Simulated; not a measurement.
# The potential across Ni(531)

A slab of Ni(531) between vacuum on both sides (PBE, 14 × 14 k-points in the plane). The curve is the electrostatic potential energy of an electron, averaged over planes parallel to the surface; zero is the Fermi level.

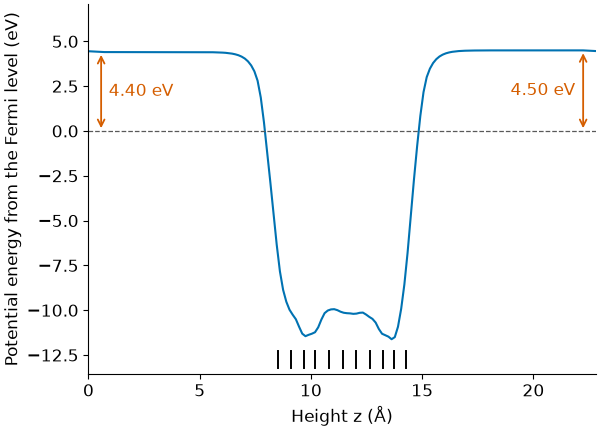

Away from the slab the potential is flat, and its height above the Fermi level is the work function: 4.50 eV on the upper face and 4.40 eV on the lower one. The difference of 0.10 eV is the step that the slab's dipole makes between its two sides. The ticks at the foot mark the 11 atomic layers, 5.8 Å from the first to the last. Near the lower face the layers keep the bulk's spacing, near the upper one they are relaxed. Near the atoms the curve depends on how their cores are smoothed; only its flat parts count here.

Values given without a source come from calculations.

Cost of the run (SCF and DOS, PBE, spin-polarised, Ni, 11 atoms, k-mesh 14×14×1, cutoff 420 eV): 6.1 min of wall time on 4 threads of Intel Xeon 6975P-C (Granite Rapids), shared host.
